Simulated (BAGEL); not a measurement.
# H2SO2 (SMILES O=[SH2]=O): HF/def2-SVPD (density fitting with qzvpp-jkfit)

What is the energy change on altering one bond length of H2SO2 at HF/def2-SVPD (density fitting with qzvpp-jkfit)? 

The results are computed with BAGEL 1.2.2.

7 further runs of the same task are left out: 4 that didn't finish, 3 set aside as unsound or not needed.

**1. The structure to begin with**

The species is H2SO2 (5 atoms), meant as a singlet with charge 0. As SMILES, `O=[SH2]=O`. Geometry: relaxed at GFN2-xTB.

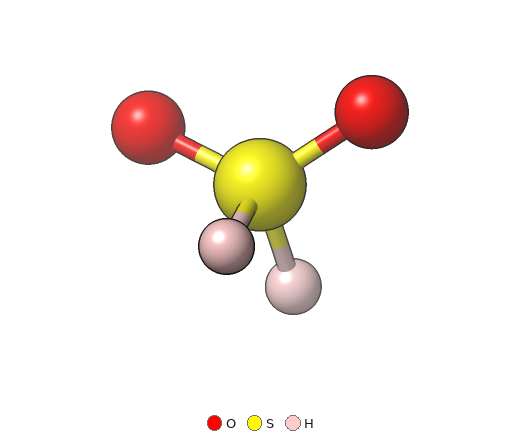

Viewed from a chosen angle; oxygen red, sulfur yellow, hydrogen pink.

**2. The energy at HF/def2-SVPD (density fitting with qzvpp-jkfit)**

Contents of input.json:

```json
{ "bagel" : [

{
  "title" : "molecule",
  "basis" : "def2-svpd.json",
  "df_basis" : "qzvpp-jkfit",
  "angstrom" : "true",
  "geometry" : [
    { "atom" : "O", "xyz" : [   -0.986390,    0.275820,    1.043450 ] },
    { "atom" : "S", "xyz" : [    0.013430,   -0.014140,    0.070290 ] },
    { "atom" : "O", "xyz" : [    1.269430,   -0.576280,    0.440760 ] },
    { "atom" : "H", "xyz" : [   -0.558620,   -0.842170,   -0.901330 ] },
    { "atom" : "H", "xyz" : [    0.262150,    1.156770,   -0.653170 ] }
  ]
},
{ "title" : "hf" },
{ "title" : "print", "file" : "orbitals.molden", "orbitals" : "true" }

]}
```

The basis set def2-SVPD is read from a file made from the Basis Set Exchange's data (not shown).

On the command line:

```bash
$ BAGEL_NUM_THREADS=1 BAGEL input.json > input.out
```

Output:

```text
* using 1 threads per process

  ===============================================================
  ===============================================================

  *** Geometry ***

  { "atom" : "O", "xyz" : [     -1.864007,      0.521224,      1.971835 ] },
  { "atom" : "S", "xyz" : [      0.025379,     -0.026721,      0.132829 ] },
  { "atom" : "O", "xyz" : [      2.398875,     -1.089011,      0.832916 ] },
  { "atom" : "H", "xyz" : [     -1.055639,     -1.591471,     -1.703267 ] },
  { "atom" : "H", "xyz" : [      0.495392,      2.185978,     -1.234312 ] },

  Number of auxiliary basis functions:      318

  Since a DF basis is specified, we compute 2- and 3-index integrals:
    o Being stored without compression. Storage requirement is 0.020 GB

  Number of basis functions:       89
  Number of electrons      :       34

    * METHOD: MOLECULE                             0.10

  *** RHF ***

  === Nuclear Repulsion ===
   128.4534357219

      * DIIS with orbital gradients will be used.

  === RHF iteration (def2-svpd.json) ===
      0       -547.71354431          0.02805542           0.03
      1       -547.85727815          0.02441171           0.03
      2       -548.07049387          0.00173434           0.03
      3       -548.07210391          0.00029816           0.03
      4       -548.07215997          0.00010119           0.03
      5       -548.07216851          0.00003223           0.03
      6       -548.07216976          0.00001005           0.03
      7       -548.07216989          0.00000247           0.03
      8       -548.07216989          0.00000051           0.03
      9       -548.07216989          0.00000026           0.03
     10       -548.07216989          0.00000008           0.03
     11       -548.07216989          0.00000002           0.03
     12       -548.07216989          0.00000001           0.03
     13       -548.07216989          0.00000000           0.03
    * SCF iteration converged.

    * Permanent dipole moment:
           (    0.289348,    -0.307489,     1.517627) a.u.

    * METHOD: HF                                   0.54

    * METHOD: PRINT                                0.02

  ===============================================================
```

Wall time 0.81 s (1 thread of Arm Neoverse V1, shared host).

**3. The distorted shape**

Contents of input.json:

```json
{ "bagel": [

{
  "title": "molecule",
  "basis": "def2-svpd.json",
  "df_basis": "qzvpp-jkfit",
  "angstrom": true,
  "geometry": [
    { "atom": "O", "xyz": [   -1.486321,    0.420806,    1.530051 ] },
    { "atom": "S", "xyz": [    0.013430,   -0.014140,    0.070290 ] },
    { "atom": "O", "xyz": [    1.269430,   -0.576280,    0.440760 ] },
    { "atom": "H", "xyz": [   -0.558620,   -0.842170,   -0.901330 ] },
    { "atom": "H", "xyz": [    0.262150,    1.156770,   -0.653170 ] }
  ]
},
{
  "title": "hf"
},
{
  "title": "print",
  "file": "orbitals.molden",
  "orbitals": true
}

]}
```

The basis set def2-SVPD is read from a file made from the Basis Set Exchange's data (not shown).

On the command line:

```bash
$ BAGEL_NUM_THREADS=1 BAGEL input.json > input.out
```

Output:

```text
* using 1 threads per process

  ===============================================================
  ===============================================================

  *** Geometry ***

  { "atom" : "O", "xyz" : [     -2.808740,      0.795208,      2.891377 ] },
  { "atom" : "S", "xyz" : [      0.025379,     -0.026721,      0.132829 ] },
  { "atom" : "O", "xyz" : [      2.398875,     -1.089011,      0.832916 ] },
  { "atom" : "H", "xyz" : [     -1.055639,     -1.591471,     -1.703267 ] },
  { "atom" : "H", "xyz" : [      0.495392,      2.185978,     -1.234312 ] },

  Number of auxiliary basis functions:      318

  Since a DF basis is specified, we compute 2- and 3-index integrals:
    o Being stored without compression. Storage requirement is 0.020 GB

  Number of basis functions:       89
  Number of electrons      :       34

    * METHOD: MOLECULE                             0.10

  *** RHF ***

  === Nuclear Repulsion ===
   109.0352665521

      * DIIS with orbital gradients will be used.

  === RHF iteration (def2-svpd.json) ===
      0       -547.29997304          0.03547576           0.03
      1       -546.07845820          0.07000459           0.03
      2       -547.86173546          0.00876375           0.03
      3       -547.90035275          0.00613811           0.03
      4       -547.92288359          0.00213642           0.03
      5       -547.92966039          0.00082595           0.03
      6       -547.93052676          0.00018868           0.03
      7       -547.93056389          0.00008311           0.03
      8       -547.93057182          0.00001674           0.03
      9       -547.93057213          0.00000829           0.03
     10       -547.93057228          0.00000473           0.03
     11       -547.93057236          0.00000354           0.03
     12       -547.93057241          0.00000277           0.03
     13       -547.93057246          0.00000191           0.03
     14       -547.93057249          0.00000062           0.03
     15       -547.93057249          0.00000019           0.03
     16       -547.93057249          0.00000008           0.03
     17       -547.93057249          0.00000004           0.03
     18       -547.93057249          0.00000002           0.03
     19       -547.93057249          0.00000001           0.03
     20       -547.93057249          0.00000001           0.03
    * SCF iteration converged.

    * Permanent dipole moment:
           (    0.188701,    -0.281563,     1.642520) a.u.

    * METHOD: HF                                   0.69

    * METHOD: PRINT                                0.02

  ===============================================================
```

Wall time 0.95 s (1 thread of Arm Neoverse V1, shared host).

**4. What came out**

At HF/def2-SVPD (density fitting with qzvpp-jkfit):

```
                                                         quantity          value
                                        first shape: total energy  -548.07217 Eh
                                       first shape: dipole moment         4.00 D
                                         first shape: HOMO energy      -13.12 eV
                                         first shape: LUMO energy        1.20 eV
                                       first shape: HOMO–LUMO gap       14.33 eV
                                    distorted shape: total energy  -547.93057 Eh
                                   distorted shape: dipole moment         4.26 D
                                     distorted shape: HOMO energy      -12.05 eV
                                     distorted shape: LUMO energy        0.84 eV
                                   distorted shape: HOMO–LUMO gap       12.89 eV
energy change with the O1–S2 bond stretched from 1.425 to 2.138 Å       3.853 eV
```

In words: With the O1–S2 bond stretched from 1.425 to 2.138 Å the energy rises by 3.85 eV (89 kcal/mol). The first shape isn't relaxed at this level, so the change isn't measured from a minimum.
